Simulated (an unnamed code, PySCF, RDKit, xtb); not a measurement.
# C3H10SeSi: ranking a sample of isomers, part 2 of 2

A sample of isomers of C3H10SeSi is drawn. Aim: find which of them has the lowest free energy at 298.15 K, then its properties. The sample is small against all isomers, and the most stable one of this formula need not be in it.

xtb, the unnamed code and PySCF; isolated molecules. Earlier steps stand in the parts before.

## Step 11: c547a at CCSD(T)/def2-SVP

Contents of input.yaml:

```yaml
crystal:
  periodic: [false, false, false]
  atoms:
    - {symbol: C, position_ang: [-1.209661, 1.064106, -2.667859]}
    - {symbol: C, position_ang: [-1.043389, 1.690960, -1.279238]}
    - {symbol: C, position_ang: [-3.760134, 0.029288, 0.702471]}
    - {symbol: Se, position_ang: [-2.254547, -1.179156, 0.267190]}
    - {symbol: Si, position_ang: [-0.651043, 0.456374, 0.098314]}
    - {symbol: H, position_ang: [-0.285542, 0.559104, -2.993809]}
    - {symbol: H, position_ang: [-1.459076, 1.821556, -3.428456]}
    - {symbol: H, position_ang: [-2.009793, 0.306873, -2.668104]}
    - {symbol: H, position_ang: [-0.232736, 2.442849, -1.279709]}
    - {symbol: H, position_ang: [-1.956524, 2.240177, -0.987923]}
    - {symbol: H, position_ang: [-0.529861, 1.187716, 1.396027]}
    - {symbol: H, position_ang: [0.616448, -0.279007, -0.181643]}
    - {symbol: H, position_ang: [-3.536259, 0.610374, 1.607006]}
    - {symbol: H, position_ang: [-4.632924, -0.610251, 0.887588]}
    - {symbol: H, position_ang: [-3.973954, 0.700534, -0.139366]}
basis:
  gaussian:
    orbitals: def2-SVP
correlation:
  method: ccsd_t
  frozen_orbitals: {Se: 9, C: 1, H: 0, Si: 5}
```

Command:

```bash
$ dft run input.yaml --threads 4 --pin off --max-ram 7830MiB --events-out events.jsonl --progress --plain --runs-dir runs
```

The program printed, cut to the lines that bear on the results:

```text
Warning: RAYON_NUM_THREADS=4 ignored (pool sized by the plan → 4); use --threads N
Functional definition: HF
  name "HF"
[...]
1432 factors; integrals over basis functions are off by at most 1.2e-3 eV
[...]
mean field -76402.94399626 eV, -2807.7564040872 hartree, gradient 3.6e-6 eV, S^2 0.000000; 0 other end points of the search recorded, 0 dependent functions left out
17 core orbitals not correlated: weight in the atoms' cores, before any rotation towards them, 1.000 or more for the frozen orbitals, at most 0.000 for the correlated occupied ones
reference -76402.94399626 eV, -2807.7564040872 hartree; 21, 21 occupied and 104, 104 virtual orbitals, 1432 factors
second order -21.09494810 eV of doubles, -0.00000000 eV of singles
cycle   1  -22.16155341 eV  change    -1.1e0 eV  update   9.6e-2
[...]
cycle   8  -22.86040876 eV  change   -1.2e-5 eV  update   3.0e-5
perturbative correction -0.66231519 eV, -0.0243396345 hartree
Total energy: -76426.46672021 eV, -2808.6208482481 hartree
```

It took 26 s on 4 threads of Arm Neoverse V1, shared host; peak memory 1.1 GiB.

## Step 12: Putting it together

Energies in kcal/mol from c672b; G adds the thermal terms to the CCSD(T)/def2-SVP + MP2/def2-TZVPP - MP2/def2-SVP energy. The columns left of the relaxed level are at the tight-binding geometries.

| label | SMILES | spin | GFN2-xTB | HF/STO-3G | r2SCAN-D4/def2-SVP | B3LYP-D3(BJ)/def2-SVP | HF/def2-SVP | MP2/def2-SVP | CCSD(T)/def2-SVP + MP2/def2-TZVPP - MP2/def2-SVP | G | share at equilibrium | T1 |
| --- | --- | --- | --- | --- | --- | --- | --- | --- | --- | --- | --- | --- |
| c672b | CCC[SiH2][SeH] | singlet | 0.0 | 0.0 | 0.0 | 0.0 | 0.0 | 0.0 | 0.0 | 0.0 | 97.7 % | 0.008 |
| c547a | CC[SiH2][Se]C | singlet | 5.5 | -2.9 | 2.7 | 3.0 | 4.1 | 4.7 | 1.7 | 2.2 | 2.3 % | 0.008 |
| c185a | CC(C)[Se][SiH3] | singlet | -2.6 | 6.7 | 8.1 | 8.3 | 9.7 | 8.1 | 7.2 | 7.4 | < 0.1 % | 0.008 |

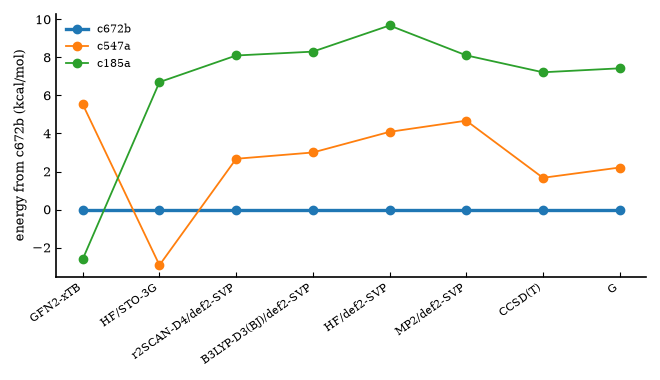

The finalists at each level, measured from c672b.

Lowest found: c672b, `CCC[SiH2][SeH]`, a singlet. Bond lengths: C1–C2 1.528 Å, C2–C3 1.536 Å, C3–Si5 1.892 Å, Se4–Si5 2.309 Å, C1–H6 1.103 Å, C1–H7 1.102 Å, C1–H8 1.101 Å, C2–H9 1.104 Å, C2–H10 1.103 Å, C3–H11 1.104 Å, C3–H12 1.107 Å, Si5–H13 1.492 Å, Si5–H14 1.490 Å, Se4–H15 1.477 Å. Some angles: C1–C2–C3 113.9°, C2–C3–Si5 116.7°, C3–Si5–Se4 111.9°, C1–C2–H9 109.4°, C1–C2–H10 109.1°, C3–C2–H9 108.9°, C3–C2–H10 109.0°, C2–C1–H6 111.4°, C2–C1–H7 111.5°, C2–C1–H8 111.2°.

```xyz
15

C     1.1702    1.6328    0.8756
C     0.6429    0.3034    1.4141
C     1.6845   -0.8258    1.4146
Se    0.7540   -1.5930   -1.8587
Si    2.4014   -1.3216   -0.2642
H     2.0631    1.9660    1.4311
H     1.4498    1.5562   -0.1877
H     0.4098    2.4251    0.9573
H     0.2697    0.4461    2.4432
H    -0.2267   -0.0111    0.8122
H     1.2529   -1.7415    1.8564
H     2.5445   -0.5595    2.0585
H     3.1903   -2.5776   -0.1038
H     3.2824   -0.2761   -0.8555
H     0.0552   -2.6342   -1.0779
```

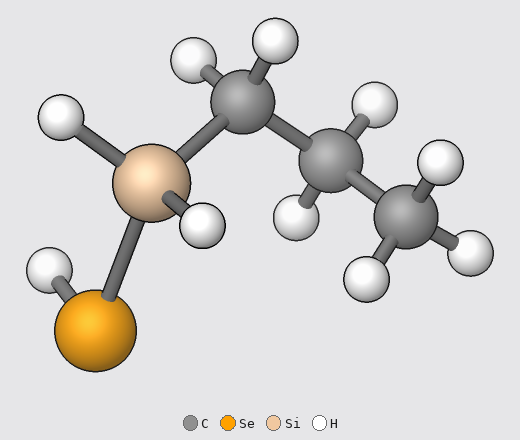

The lowest structure found, seen from a chosen angle (carbon grey, selenium orange, silicon light orange, hydrogen white).

## Step 13: Density, orbitals and dipole (PBE0/def2-SVPD)

Contents of input.yaml:

```yaml
crystal:
  periodic: [false, false, false]
  atoms:
    - {symbol: C, position_ang: [1.170166, 1.632813, 0.875647]}
    - {symbol: C, position_ang: [0.642864, 0.303435, 1.414117]}
    - {symbol: C, position_ang: [1.684531, -0.825836, 1.414588]}
    - {symbol: Se, position_ang: [0.754032, -1.593031, -1.858711]}
    - {symbol: Si, position_ang: [2.401428, -1.321639, -0.264154]}
    - {symbol: H, position_ang: [2.063084, 1.966005, 1.431051]}
    - {symbol: H, position_ang: [1.449844, 1.556156, -0.187716]}
    - {symbol: H, position_ang: [0.409755, 2.425114, 0.957303]}
    - {symbol: H, position_ang: [0.269666, 0.446125, 2.443211]}
    - {symbol: H, position_ang: [-0.226731, -0.011063, 0.812228]}
    - {symbol: H, position_ang: [1.252910, -1.741460, 1.856442]}
    - {symbol: H, position_ang: [2.544514, -0.559466, 2.058497]}
    - {symbol: H, position_ang: [3.190331, -2.577642, -0.103776]}
    - {symbol: H, position_ang: [3.282421, -0.276095, -0.855472]}
    - {symbol: H, position_ang: [0.055233, -2.634203, -1.077853]}
basis:
  gaussian:
    orbitals: def2-SVPD
output:
  forces: true
  orbitals: {seedname: orbitals}
hamiltonian:
  xc: pbe0
```

Command:

```bash
$ dft run input.yaml --threads 4 --pin off --max-ram 7830MiB --events-out events.jsonl --progress --plain --runs-dir runs
```

The program printed, cut to the lines that bear on the results:

```text
Warning: RAYON_NUM_THREADS=4 ignored (pool sized by the plan → 4); use --threads N
Functional definition: PBE0
  name "PBE0"
[...]
2017 factors; integrals over basis functions are off by at most 1.0e-3 eV
[...]
mean field -76474.90938019 eV, -2810.4010831667 hartree, gradient 2.9e-5 eV, S^2 0.000000; 0 other end points of the search recorded, 0 dependent functions left out
[...]
Atom 10 at     1.252910    -1.741460     1.856442 Å, force     0.012781     0.050852    -0.013156 eV/Å
Atom 11 at     2.544514    -0.559466     2.058497 Å, force    -0.040182    -0.009084    -0.035278 eV/Å
Atom 12 at     3.190331    -2.577642    -0.103776 Å, force     0.008375    -0.036456    -0.018817 eV/Å
Atom 13 at     3.282421    -0.276095    -0.855472 Å, force     0.027573     0.036256    -0.037794 eV/Å
Atom 14 at     0.055233    -2.634203    -1.077853 Å, force     0.046557     0.064723    -0.059125 eV/Å
Dipole moment:     0.006334     0.021091     0.363733 e Å
```

Wall time 6.3 s (4 threads of Arm Neoverse V1, shared host); peak memory 0.74 GiB.

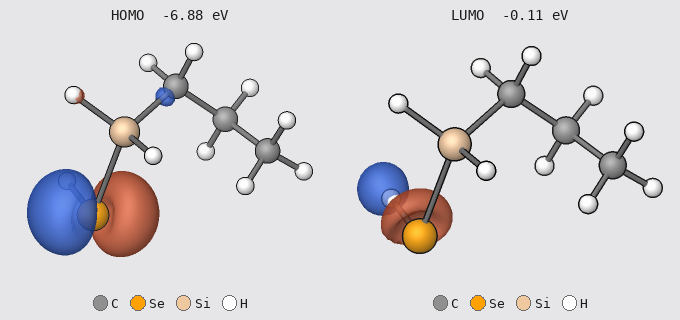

Frontier orbitals of this run, surfaces at ±0.2 Å^-3/2.

## Step 14: Electronic excitations (TD-PBE0/def2-SVPD)

An in-house driver calls PySCF's response routines at TD-PBE0/def2-SVPD; it has no typed input.

The program printed:

```text
coarse grid: 54008 points
cycle   1  E = -2810.3645509037  dE = -8.198e-01  |g| = 3.590e-01  |ddm| = 4.530e+00
cycle   2  E = -2810.3576272075  dE =  6.924e-03  |g| = 3.910e-01  |ddm| = 1.057e+00
cycle   3  E = -2810.4007404820  dE = -4.311e-02  |g| = 4.676e-02  |ddm| = 5.257e-01
cycle   4  E = -2810.4011865331  dE = -4.461e-04  |g| = 1.213e-02  |ddm| = 8.262e-02
cycle   5  E = -2810.4012236625  dE = -3.713e-05  |g| = 6.262e-03  |ddm| = 2.883e-02
cycle   6  E = -2810.4012330383  dE = -9.376e-06  |g| = 6.840e-04  |ddm| = 9.921e-03
final grid: 112344 points
cycle   7  E = -2810.4011575919  dE = -1.479e-07  |g| = 7.049e-04  |ddm| = 9.010e-03
cycle   8  E = -2810.4011575508  dE =  4.105e-08  |g| = 8.147e-04  |ddm| = 2.213e-03
cycle   9  E = -2810.4011576960  dE = -1.452e-07  |g| = 6.006e-05  |ddm| = 1.145e-03
cycle  10  E = -2810.4011576971  dE = -1.120e-09  |g| = 9.945e-06  |ddm| = 1.154e-04
cycle  11  E = -2810.4011576971  dE = -3.911e-11  |g| = 4.924e-06  |ddm| = 2.514e-05
converged SCF energy = -2810.4011576971

Static polarisability (au): isotropic 94.509, principal 83.940 93.277 106.311

Singlet excitations
state   eV       nm        f      main configurations
  1   5.3222    233.0   0.00475   H->L 0.58, H->L+1 0.38
  2   5.5405    223.8   0.03835   H->L+1 0.58, H->L 0.41
  3   6.4709    191.6   0.02222   H->L+2 0.81, H->L+4 0.09
  4   6.7530    183.6   0.00567   H->L+3 0.84
  5   6.9673    178.0   0.01856   H->L+5 0.56, H->L+4 0.13, H->L+3 0.10
  6   7.1306    173.9   0.02200   H->L+4 0.36, H->L+6 0.33, H-1->L 0.17
  7   7.2026    172.1   0.03816   H-1->L 0.72, H->L+6 0.17
  8   7.2549    170.9   0.04319   H->L+5 0.38, H->L+4 0.32, H->L+6 0.16

Triplet excitations (Tamm-Dancoff, eV): 4.8812 5.1679 6.2051
```

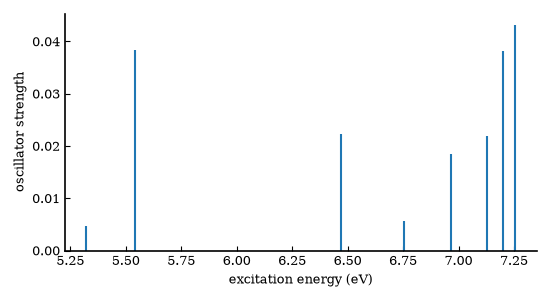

Vertical excitations as sticks.

The roots found:

| excited state | energy (eV) | strength |
| --- | --- | --- |
| 1 | 5.322 | 0.0047 |
| 2 | 5.540 | 0.0384 |
| 3 | 6.471 | 0.0222 |
| 4 | 6.753 | 0.0057 |
| 5 | 6.967 | 0.0186 |
| 6 | 7.131 | 0.0220 |
| 7 | 7.203 | 0.0382 |
| 8 | 7.255 | 0.0432 |

## Step 15: NMR shieldings (GIAO PBE0/pcSseg-1)

An in-house driver calls PySCF's response routines at GIAO PBE0/pcSseg-1; it has no typed input.

The program printed:

```text
coarse grid: 54008 points
cycle   1  E = -2810.5318377199  dE = -9.050e-01  |g| = 7.303e-01  |ddm| = 3.376e+00
cycle   2  E = -2810.5292664071  dE =  2.571e-03  |g| = 5.105e-01  |ddm| = 7.114e-01
cycle   3  E = -2810.5719168356  dE = -4.265e-02  |g| = 1.418e-01  |ddm| = 4.880e-01
cycle   4  E = -2810.5770466851  dE = -5.130e-03  |g| = 2.755e-02  |ddm| = 1.474e-01
cycle   5  E = -2810.5772008449  dE = -1.542e-04  |g| = 6.059e-03  |ddm| = 3.033e-02
cycle   6  E = -2810.5772110188  dE = -1.017e-05  |g| = 1.337e-03  |ddm| = 7.440e-03
cycle   7  E = -2810.5772113366  dE = -3.178e-07  |g| = 3.370e-04  |ddm| = 1.441e-03
final grid: 112344 points
cycle   8  E = -2810.5771524115  dE = -6.468e-08  |g| = 3.869e-04  |ddm| = 1.736e-03
cycle   9  E = -2810.5771524045  dE =  7.001e-09  |g| = 4.487e-04  |ddm| = 7.780e-04
cycle  10  E = -2810.5771524392  dE = -3.474e-08  |g| = 2.621e-05  |ddm| = 3.802e-04
cycle  11  E = -2810.5771524394  dE = -2.042e-10  |g| = 7.150e-06  |ddm| = 3.833e-05
converged SCF energy = -2810.5771524394

GIAO shielding tensors (ppm)
atom      isotropic    diamagn.    paramagn.     s11        s22        s33       span
  0 C      168.583     248.032     -79.449    156.932    165.846    182.971     26.039
  1 C      165.282     247.072     -81.790    157.449    165.951    172.446     14.997
  2 C      166.331     251.446     -85.114    155.325    164.327    179.342     24.017
  3 Se    2236.570    3002.167    -765.597   1960.009   2066.673   2683.027    723.019
  4 Si     375.871     877.819    -501.949    299.291    397.121    431.200    131.909
  5 H       30.600      29.241       1.359     26.656     28.172     36.972     10.316
  6 H       30.113      31.485      -1.372     24.945     31.235     34.157      9.212
  7 H       30.124      29.991       0.133     25.777     26.816     37.780     12.003
  8 H       29.688      30.703      -1.015     23.869     28.145     37.049     13.181
  9 H       29.452      33.114      -3.662     24.981     29.589     33.786      8.806
 10 H       30.401      30.430      -0.029     25.910     28.317     36.975     11.065
 11 H       30.527      28.698       1.828     26.045     28.481     37.054     11.009
 12 H       26.433      26.579      -0.147     21.368     25.074     32.856     11.488
 13 H       26.447      27.726      -1.279     22.595     25.011     31.736      9.141
 14 H       31.235      30.399       0.836     21.540     26.177     45.988     24.449
```

Isotropic shieldings, averaged over atoms that the bond graph makes equivalent (absolute, not shifts; non-relativistic, which misses 10 ppm and more beside bromine and heavier atoms):

| atoms | shielding (ppm) |
| --- | --- |
| C1 | 168.6 |
| C2 | 165.3 |
| C3 | 166.3 |
| Se4 | 2236.6 |
| Si5 | 375.9 |
| H6, H7, H8 | 30.28 |
| H9, H10 | 29.57 |
| H11, H12 | 30.46 |
| H13, H14 | 26.44 |
| H15 | 31.24 |

## Step 16: The cation at the same geometry (PBE0/def2-SVPD)

Contents of input.yaml:

```yaml
crystal:
  periodic: [false, false, false]
  atoms:
    - symbol: C
      position_ang: [1.170166, 1.632813, 0.875647]
    - symbol: C
      position_ang: [0.642864, 0.303435, 1.414117]
    - symbol: C
      position_ang: [1.684531, -0.825836, 1.414588]
    - symbol: Se
      position_ang: [0.754032, -1.593031, -1.858711]
    - symbol: Si
      position_ang: [2.401428, -1.321639, -0.264154]
    - symbol: H
      position_ang: [2.063084, 1.966005, 1.431051]
    - symbol: H
      position_ang: [1.449844, 1.556156, -0.187716]
    - symbol: H
      position_ang: [0.409755, 2.425114, 0.957303]
    - symbol: H
      position_ang: [0.269666, 0.446125, 2.443211]
    - symbol: H
      position_ang: [-0.226731, -0.011063, 0.812228]
    - symbol: H
      position_ang: [1.252910, -1.741460, 1.856442]
    - symbol: H
      position_ang: [2.544514, -0.559466, 2.058497]
    - symbol: H
      position_ang: [3.190331, -2.577642, -0.103776]
    - symbol: H
      position_ang: [3.282421, -0.276095, -0.855472]
    - symbol: H
      position_ang: [0.055233, -2.634203, -1.077853]
basis:
  gaussian: {orbitals: def2-SVPD}
magnetization: {spin_polarized: true, initial_magnetization: 1}
total_charge: 1
hamiltonian: {xc: pbe0}
```

Command:

```bash
$ dft run input.yaml --threads 4 --pin off --max-ram 7830MiB --events-out events.jsonl --progress --plain --runs-dir runs
```

The program printed, cut to the lines that bear on the results:

```text
Warning: RAYON_NUM_THREADS=4 ignored (pool sized by the plan → 4); use --threads N
[... 2 set-up lines as earlier in the session ...]
[...]
1866 factors; their error is unknown
[...]
mean field -76465.96421194 eV, -2810.0723542967 hartree, gradient 6.5e-5 eV, S^2 0.754945; 2 other end points of the search recorded, 0 dependent functions left out
reference -76465.96427174 eV, -2810.0723564944 hartree; 38, 37 occupied and 167, 168 virtual orbitals, 1866 factors
Total energy: -76465.96427174 eV, -2810.0723564944 hartree
```

Run time: 11 s. Hardware: 4 threads of Arm Neoverse V1, shared host; peak memory 0.96 GiB.

Difference from the parent: 8.95 eV.

## Step 17: The anion at the same geometry (PBE0/def2-SVPD)

Contents of input.yaml:

```yaml
crystal:
  periodic: [false, false, false]
  atoms:
    - {symbol: C, position_ang: [1.170166, 1.632813, 0.875647]}
    - {symbol: C, position_ang: [0.642864, 0.303435, 1.414117]}
    - {symbol: C, position_ang: [1.684531, -0.825836, 1.414588]}
    - {symbol: Se, position_ang: [0.754032, -1.593031, -1.858711]}
    - {symbol: Si, position_ang: [2.401428, -1.321639, -0.264154]}
    - {symbol: H, position_ang: [2.063084, 1.966005, 1.431051]}
    - {symbol: H, position_ang: [1.449844, 1.556156, -0.187716]}
    - {symbol: H, position_ang: [0.409755, 2.425114, 0.957303]}
    - {symbol: H, position_ang: [0.269666, 0.446125, 2.443211]}
    - {symbol: H, position_ang: [-0.226731, -0.011063, 0.812228]}
    - {symbol: H, position_ang: [1.252910, -1.741460, 1.856442]}
    - {symbol: H, position_ang: [2.544514, -0.559466, 2.058497]}
    - {symbol: H, position_ang: [3.190331, -2.577642, -0.103776]}
    - {symbol: H, position_ang: [3.282421, -0.276095, -0.855472]}
    - {symbol: H, position_ang: [0.055233, -2.634203, -1.077853]}
basis:
  gaussian: {orbitals: def2-SVPD}
scf: {lower_state_search: "off"}
total_charge: -1
magnetization: {spin_polarized: true, initial_magnetization: 1}
hamiltonian: {xc: pbe0}
```

Command:

```bash
$ dft run input.yaml --threads 4 --pin off --max-ram 7830MiB --events-out events.jsonl --progress --plain --runs-dir runs
```

The program printed, cut to the lines that bear on the results:

```text
Warning: RAYON_NUM_THREADS=4 ignored (pool sized by the plan → 4); use --threads N
[... 2 set-up lines as earlier in the session ...]
[...]
1866 factors; their error is unknown
[...]
mean field -76473.83138625 eV, -2810.3614676200 hartree, gradient 4.5e-6 eV, S^2 0.751080; 0 other end points of the search recorded, 0 dependent functions left out
reference -76473.83143515 eV, -2810.3614694170 hartree; 39, 38 occupied and 166, 167 virtual orbitals, 1866 factors
Total energy: -76473.83143515 eV, -2810.3614694170 hartree
Checks for a lower state left out: stability, starts, cluster_reference, orbital_swaps, neighbouring_geometries, increment
```

It took 7.8 s on 4 threads of Arm Neoverse V1, shared host; peak memory 0.85 GiB.

Parent less the species with the added electron: -1.08 eV. The extra electron isn't bound at this geometry, so the number measures the basis, not the molecule.

## Step 18: The triplet at the same geometry (PBE0/def2-SVPD)

input.yaml, as its differences from that of step 17:

```diff
@@ -20,5 +20,3 @@
   gaussian: {orbitals: def2-SVPD}
-scf: {lower_state_search: "off"}
-total_charge: -1
-magnetization: {spin_polarized: true, initial_magnetization: 1}
+magnetization: {spin_polarized: true, initial_magnetization: 2}
 hamiltonian: {xc: pbe0}
```

Command:

```bash
$ dft run input.yaml --threads 4 --pin off --max-ram 7830MiB --events-out events.jsonl --progress --plain --runs-dir runs
```

The program printed, cut to the lines that bear on the results:

```text
Warning: RAYON_NUM_THREADS=4 ignored (pool sized by the plan → 4); use --threads N
[... 2 set-up lines as earlier in the session ...]
[...]
1866 factors; their error is unknown
[...]
mean field -76469.97834210 eV, -2810.2198708590 hartree, gradient 1.6e-5 eV, S^2 2.005822; 3 other end points of the search recorded, 0 dependent functions left out
reference -76469.97839516 eV, -2810.2198728092 hartree; 39, 37 occupied and 166, 168 virtual orbitals, 1866 factors
Total energy: -76469.97839516 eV, -2810.2198728092 hartree
```

Wall time 18 s (4 threads of Arm Neoverse V1, shared host); peak memory 1 GiB.

It lies 4.93 eV above the singlet.

## Step 19: Summary of results

What follows sums up all 2 parts.

| quantity | value |
| --- | --- |
| lowest structure found | CCC[SiH2][SeH], singlet |
| next finalist | CC[SiH2][Se]C, singlet, 2.2 kcal/mol higher in G |
| share at equilibrium, among the finalists | 97.7 % |
| funnel | 18 starts, 18 minima at GFN2-xTB, 10 screening runs, 3 relaxed, 3 ranked |
| dipole moment (PBE0/def2-SVPD) | 1.75 D |
| HOMO energy (PBE0/def2-SVPD) | -6.88 eV |
| LUMO energy (PBE0/def2-SVPD) | -0.11 eV |
| HOMO–LUMO gap (PBE0/def2-SVPD) | 6.76 eV |
| lowest excitation (TD-PBE0/def2-SVPD) | 5.32 eV (f = 0.005) |
| strongest of the states computed, same level | 7.25 eV (f = 0.043) |
| lowest triplet excitation, same level, Tamm-Dancoff | 4.88 eV |
| vertical ionisation energy | 8.95 eV |
| vertical electron affinity | -1.08 eV (unbound: the value depends on the basis) |
| vertical triplet less singlet | +4.93 eV |

The search ends on `CCC[SiH2][SeH]`. The margin, 2.2 kcal/mol, is modest. r2SCAN-D4/def2-SVP, B3LYP-D3(BJ)/def2-SVP, HF/def2-SVP and MP2/def2-SVP already put its bonding pattern lowest among the structures in one piece; GFN2-xTB favours the singlet CC(C)[Se][SiH3] (c185b, not a finalist); HF/STO-3G favours the singlet CC[SiH2][Se]C. 6 minima inside the window were never screened. The search is not exhaustive (a finite list of starts, one conformer a finalist), so a lower isomer can't be ruled out. Only 5 drawn patterns were tried, so whole families of isomers are missing, and the result ranks this sample alone. The lowest isomer need not be the one that is made and kept in a bottle, which depends on barriers.
